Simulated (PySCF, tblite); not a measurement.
# 2-ethylthiophene: a rotation path, then NMR shifts on frames

How do NMR shifts of 2-ethylthiophene (`CCc1cccs1`) change as the atoms move?

Programs: tblite 0.8.0 and PySCF 2.14.0, with density-fitted response routines of our own. Each step states its level of theory. These are calculated values for one molecule in the gas phase, unless marked as measured. Atoms count from 0, in the outputs and in this text.

## 1. Starting geometry

15 atoms, charge 0, multiplicity 1; geometry from: GFN2-xTB.

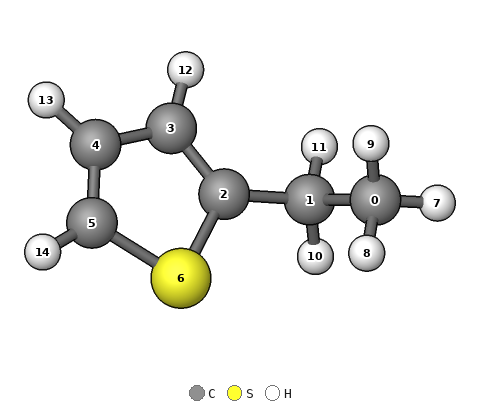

The starting geometry (carbon grey, sulfur yellow, hydrogen white), atoms numbered; sticks join atoms by distance.

## 2. A band between two rotamers with GFN2-xTB

What the job is given:

```
{"job": {"kind": "neb", "xc": "GFN2-xTB", "basis": "xTB", "atoms": [6, 2, 1, 0], "turn": 120}, "charge": 0, "multiplicity": 1}
C     -2.238422     0.390829     0.076147
C     -1.256497    -0.596259    -0.558238
C      0.156073    -0.207955    -0.284441
C      1.045283    -0.784587     0.566077
C      2.296827    -0.126012     0.599840
C      2.340767     0.947571    -0.225101
S      0.855362     1.176860    -1.062761
H     -3.262957     0.085912    -0.122657
H     -2.085627     1.386690    -0.333248
H     -2.089620     0.432707     1.152733
H     -1.428166    -0.626034    -1.637359
H     -1.429391    -1.597071    -0.156241
H      0.818337    -1.658015     1.151562
H      3.121919    -0.442651     1.212768
H      3.151698     1.626005    -0.400993
```

With the program's defaults for keys left out, this is: GFN2-xTB climbing-image nudged elastic band, gas phase.

Started as:

```sh
$ OMP_NUM_THREADS=1 python probes_run.py task.json out
```

One launch serves the whole session: the jobs run in the order shown.

Output:

```text
image   E - E0 / eV
  0      -0.0000
  1       0.0070
  2       0.0201
  3       0.0313
  4       0.0353
  5       0.0298
  6       0.0177
  7       0.0054
  8       0.0000
```

The final band, with the dihedral S6–C2–C1–C0:

```
image  dihedral (°)  energy (eV)  energy (kcal/mol)
    0           -71        0.000                0.0
    1           -53        0.007                0.2
    2           -35        0.020                0.5
    3           -17        0.031                0.7
    4             1        0.035                0.8
    5            20        0.030                0.7
    6            38        0.018                0.4
    7            55        0.005                0.1
    8            72        0.000                0.0
```

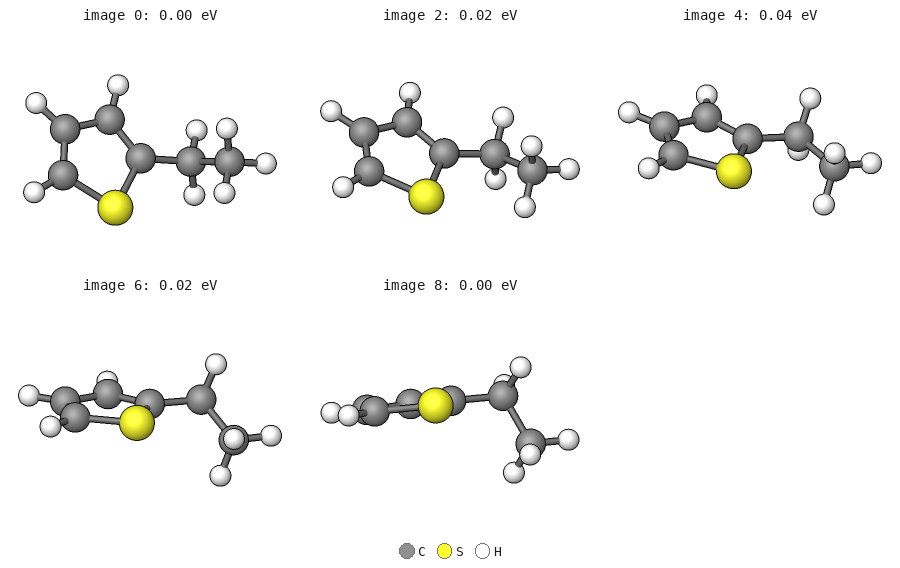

Images along the band.

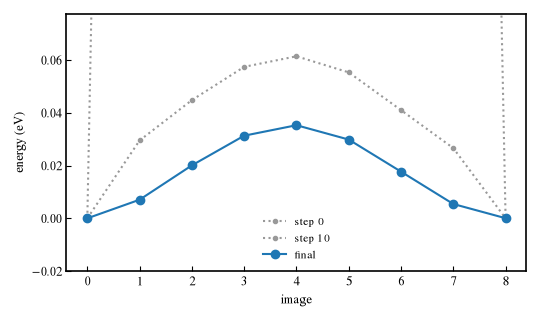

Energy along the band, early and final.

## 3. Shielding tensors: image 0, PBE0/pcSseg-1

What the job is given:

```
{"job": {"kind": "nmr", "xc": "PBE0", "basis": "pcSseg-1", "pop": false}, "charge": 0, "multiplicity": 1}
C     -2.238400     0.390800     0.076100
C     -1.256500    -0.596300    -0.558200
C      0.156100    -0.208000    -0.284400
C      1.045300    -0.784600     0.566100
C      2.296800    -0.126000     0.599800
C      2.340800     0.947600    -0.225100
S      0.855400     1.176900    -1.062800
H     -3.263000     0.085900    -0.122700
H     -2.085600     1.386700    -0.333200
H     -2.089600     0.432700     1.152700
H     -1.428200    -0.626000    -1.637400
H     -1.429400    -1.597100    -0.156200
H      0.818300    -1.658000     1.151600
H      3.121900    -0.442700     1.212800
H      3.151700     1.626000    -0.401000
```

Level: GIAO PBE0/pcSseg-1 NMR shielding, non-relativistic, gas phase.

Output:

```text
coarse grid: 13104 points
cycle   1  E = -631.0795967663  dE =  1.107e+00  |g| = 3.918e-01  |ddm| = 3.721e+00
cycle   2  E = -631.0583861411  dE =  2.121e-02  |g| = 4.824e-01  |ddm| = 8.717e-01
cycle   3  E = -631.1194184314  dE = -6.103e-02  |g| = 8.898e-02  |ddm| = 5.796e-01
cycle   4  E = -631.1215722072  dE = -2.154e-03  |g| = 3.061e-02  |ddm| = 1.447e-01
cycle   5  E = -631.1218024131  dE = -2.302e-04  |g| = 7.723e-03  |ddm| = 3.188e-02
cycle   6  E = -631.1218163442  dE = -1.393e-05  |g| = 2.541e-03  |ddm| = 1.085e-02
cycle   7  E = -631.1218177257  dE = -1.381e-06  |g| = 5.010e-04  |ddm| = 2.423e-03
final grid: 121976 points
cycle   8  E = -631.1672781453  dE = -2.751e-05  |g| = 9.358e-03  |ddm| = 3.302e-02
cycle   9  E = -631.1672569626  dE =  2.118e-05  |g| = 1.275e-02  |ddm| = 2.188e-02
cycle  10  E = -631.1673002484  dE = -4.329e-05  |g| = 1.645e-03  |ddm| = 1.526e-02
cycle  11  E = -631.1673010146  dE = -7.662e-07  |g| = 3.076e-04  |ddm| = 2.152e-03
cycle  12  E = -631.1673010354  dE = -2.088e-08  |g| = 1.160e-04  |ddm| = 3.805e-04
cycle  13  E = -631.1673010385  dE = -3.070e-09  |g| = 3.888e-05  |ddm| = 1.442e-04
cycle  14  E = -631.1673010388  dE = -3.362e-10  |g| = 1.729e-05  |ddm| = 5.131e-05
converged SCF energy = -631.1673010388

GIAO shielding tensors (ppm)
atom      isotropic    diamagn.    paramagn.     s11        s22        s33       span
  0 C      163.503     246.623     -83.120    148.586    156.744    185.180     36.595
  1 C      157.831     243.495     -85.664    143.731    156.999    172.763     29.032
  2 C       27.561     264.220    -236.658    -47.300      6.180    123.804    171.105
  3 C       59.155     250.246    -191.092    -18.526     55.145    140.845    159.371
  4 C       56.352     253.916    -197.564    -25.857     45.118    149.795    175.652
  5 C       54.500     261.946    -207.446    -36.384     57.951    141.932    178.316
  6 S      281.109    1057.842    -776.733    131.852    308.965    402.510    270.658
  7 H       30.340      27.909       2.430     25.991     26.937     38.091     12.099
  8 H       30.419      29.728       0.691     25.373     30.754     35.128      9.755
  9 H       30.501      29.828       0.674     26.657     29.270     35.577      8.920
 10 H       28.780      29.468      -0.688     24.274     27.826     34.240      9.966
 11 H       28.863      30.496      -1.633     23.697     28.416     34.476     10.780
 12 H       24.804      32.667      -7.864     21.831     24.435     28.145      6.314
 13 H       24.733      30.287      -5.553     21.751     24.703     27.745      5.994
 14 H       24.668      30.924      -6.256     21.777     24.656     27.570      5.793
```

It took 23 s on 1 thread of Arm Neoverse V1, shared host; peak memory 0.76 GiB.

Shifts follow as δ = σ(reference) − σ, with reference shieldings (ppm) from runs at the same level and on the same kind of geometry: 1H TMS 31.72, 13C TMS 186.9, 33S CS2 504. The references are single molecules in the gas phase. Each atom is listed at this fixed geometry, with no averaging over motion; a spectrum would average atoms that exchange fast.

```
atoms                                          environment  σ (ppm)  δ (ppm)
   C2  substituted aromatic carbon next to the ring sulfur     27.6    159.4
   C5                  aromatic CH next to the ring sulfur     54.5    132.4
   C4                                          aromatic CH     56.4    130.6
   C3                                          aromatic CH     59.2    127.8
   C1                          sp3 CH2 on an aromatic ring    157.8     29.1
   C0                                        methyl carbon    163.5     23.4
  H14   hydrogen on an aromatic CH next to the ring sulfur    24.67     7.05
  H13                           hydrogen on an aromatic CH    24.73     6.98
  H12                           hydrogen on an aromatic CH    24.80     6.91
  H10           hydrogen on an sp3 CH2 on an aromatic ring    28.78     2.94
  H11           hydrogen on an sp3 CH2 on an aromatic ring    28.86     2.85
   H7                          hydrogen on a methyl carbon    30.34     1.38
   H8                          hydrogen on a methyl carbon    30.42     1.30
   H9                          hydrogen on a methyl carbon    30.50     1.22
   S6                                 aromatic ring sulfur      281      223
```

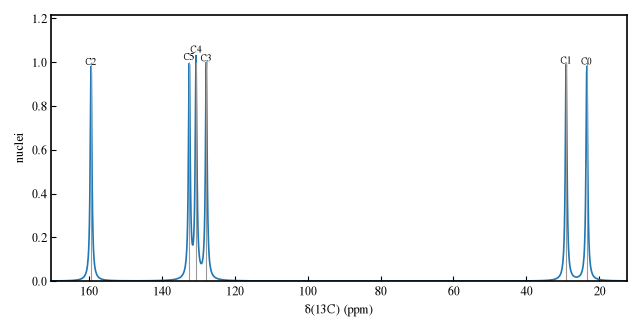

13C lines at the computed shifts, without couplings. Lines are broadened to a width of 0.54 ppm (Lorentzian).

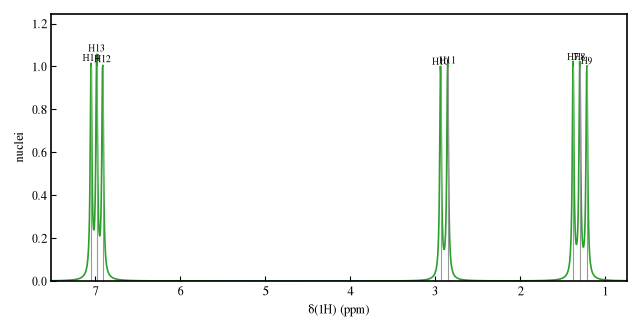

1H lines at the computed shifts, without couplings. Lines are broadened to a width of 0.02 ppm (Lorentzian).

Ring of atoms C2, C3, C4, C5, S6: NICS(0) -12.1, NICS(1) -10.8, NICS(1)zz -25.3 ppm (means of both faces).

The fields below are evaluated on a grid from the run's orbitals.

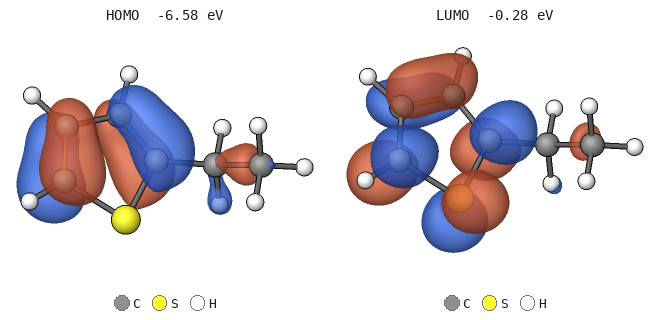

Frontier orbitals at PBE0/pcSseg-1; each surface holds 70 % of the orbital's density, blue and red mark the sign.

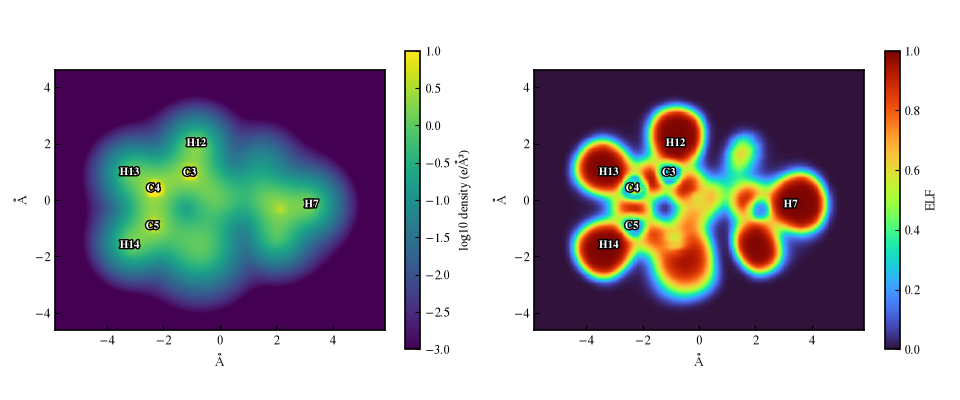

Density (left) and ELF (right) in a plane through or near 7 of the atoms.

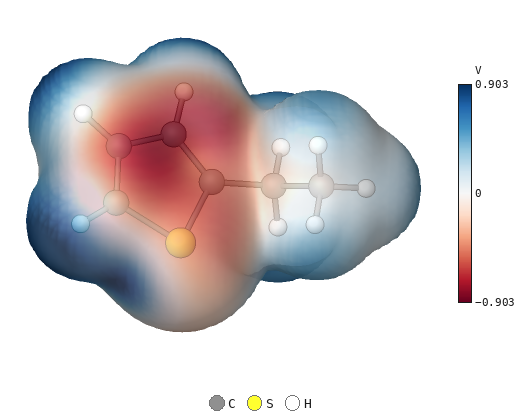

The potential that a unit positive charge feels on the 0.002 e/bohr³ surface, from -0.79 V near C4 to 0.90 V near H14.

## 4. NMR shieldings: image 2, PBE0/pcSseg-1

What the job is given:

```
{"job": {"kind": "nmr", "xc": "PBE0", "basis": "pcSseg-1", "pop": false}, "charge": 0, "multiplicity": 1}
C     -2.262600     0.503200    -0.113300
C     -1.281600    -0.644200    -0.334400
C      0.134000    -0.221100    -0.122000
C      1.165300    -0.940000     0.396500
C      2.380000    -0.216800     0.453800
C      2.256000     1.043700    -0.027700
S      0.657800     1.374500    -0.564800
H     -3.285500     0.159800    -0.242100
H     -2.070800     1.301600    -0.826200
H     -2.154500     0.907400     0.890100
H     -1.396000    -1.024300    -1.355900
H     -1.502800    -1.467600     0.350000
H      1.066300    -1.958300     0.730900
H      3.294000    -0.624000     0.847100
H      2.996000     1.814000    -0.104100
```

Level: GIAO PBE0/pcSseg-1 NMR shielding, non-relativistic, gas phase.

Output:

```text
coarse grid: 13104 points
cycle   1  E = -631.0793649267  dE =  1.116e+00  |g| = 3.903e-01  |ddm| = 3.732e+00
cycle   2  E = -631.0591401509  dE =  2.022e-02  |g| = 4.774e-01  |ddm| = 8.729e-01
cycle   3  E = -631.1189055403  dE = -5.977e-02  |g| = 8.961e-02  |ddm| = 5.774e-01
cycle   4  E = -631.1210903025  dE = -2.185e-03  |g| = 3.031e-02  |ddm| = 1.466e-01
cycle   5  E = -631.1213160760  dE = -2.258e-04  |g| = 7.368e-03  |ddm| = 3.312e-02
cycle   6  E = -631.1213285844  dE = -1.251e-05  |g| = 2.634e-03  |ddm| = 1.104e-02
cycle   7  E = -631.1213300537  dE = -1.469e-06  |g| = 5.466e-04  |ddm| = 2.474e-03
final grid: 121976 points
cycle   8  E = -631.1661834876  dE = -2.652e-05  |g| = 9.151e-03  |ddm| = 3.373e-02
cycle   9  E = -631.1661649477  dE =  1.854e-05  |g| = 1.223e-02  |ddm| = 2.122e-02
cycle  10  E = -631.1662046440  dE = -3.970e-05  |g| = 1.500e-03  |ddm| = 1.474e-02
cycle  11  E = -631.1662052958  dE = -6.518e-07  |g| = 2.654e-04  |ddm| = 2.073e-03
cycle  12  E = -631.1662053108  dE = -1.498e-08  |g| = 1.033e-04  |ddm| = 3.180e-04
cycle  13  E = -631.1662053132  dE = -2.381e-09  |g| = 2.771e-05  |ddm| = 1.059e-04
cycle  14  E = -631.1662053134  dE = -2.069e-10  |g| = 5.422e-06  |ddm| = 3.884e-05
converged SCF energy = -631.1662053134

GIAO shielding tensors (ppm)
atom      isotropic    diamagn.    paramagn.     s11        s22        s33       span
  0 C      168.287     247.499     -79.212    152.747    168.792    183.323     30.576
  1 C      159.105     243.172     -84.067    148.588    155.473    173.255     24.667
  2 C       27.661     264.745    -237.084    -46.409     12.863    116.528    162.936
  3 C       59.038     249.897    -190.859    -20.461     53.950    143.626    164.088
  4 C       56.326     253.994    -197.668    -26.829     45.603    150.205    177.034
  5 C       56.341     261.941    -205.600    -34.939     57.881    146.082    181.021
  6 S      282.443    1058.138    -775.695    127.286    302.273    417.770    290.483
  7 H       30.346      27.661       2.685     25.298     27.607     38.134     12.836
  8 H       30.167      29.997       0.170     24.744     30.660     35.097     10.352
  9 H       30.448      29.889       0.559     27.035     28.701     35.607      8.572
 10 H       28.661      29.108      -0.446     24.341     26.977     34.666     10.325
 11 H       28.752      30.405      -1.653     22.817     28.822     34.618     11.801
 12 H       24.743      32.381      -7.638     21.658     24.490     28.081      6.423
 13 H       24.696      30.219      -5.523     21.686     24.671     27.730      6.045
 14 H       24.718      31.087      -6.369     21.717     24.649     27.788      6.071
```

Wall time 17 s (1 thread of Arm Neoverse V1, shared host); peak memory 0.78 GiB.

This run: δ C2 159.3, C4 130.6, C5 130.6, C3 127.9, H13 7.02, H14 7.00 ppm.

(Part 1 of 2 ends here.)
